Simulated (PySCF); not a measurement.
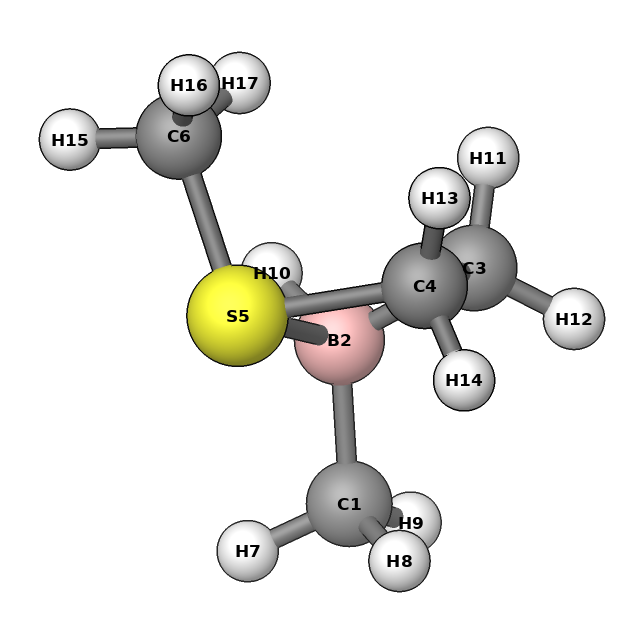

The computed structure is the end point of a GFN2-xTB optimisation. No frequency run is at hand to confirm it as a minimum. Method: B3LYP/pcJ-1 indirect spin-spin coupling, non-relativistic, gas phase (PySCF 2.14.0). Isotopes: 11B, 13C, 1H, 33S.

Give the spin–spin coupling constants of these pairs, with the number of bonds between them: B2/C3, B2/H8, B2/H12, B2/C4, B2/H7, B2/H17, B2/H13, B2/H16.

| pair | bonds apart | J (Hz) |
| --- | --- | --- |
| B2, C3 | 1 | 45.7 |
| B2, H8 | 2 | −6.7 |
| B2, H12 | 2 | −2.8 |
| B2, C4 | 2 | −6.6 |
| B2, H7 | 2 | −6.6 |
| B2, H17 | 3 | 1.0 |
| B2, H13 | 3 | 3.0 |
| B2, H16 | 3 | 1.7 |

The geometry is semi-empirical. Around B such bond lengths and angles can be off by a tenth of an ångström or more and by several degrees, and values that hang on the shape move with them.

Timing: the B3LYP/pcJ-1 indirect spin-spin coupling run behind this (17 atoms in its input) took 1.9 min on one thread of Arm Neoverse V1, with a peak memory of 1.1 GiB. The host was shared, so the time is rough.
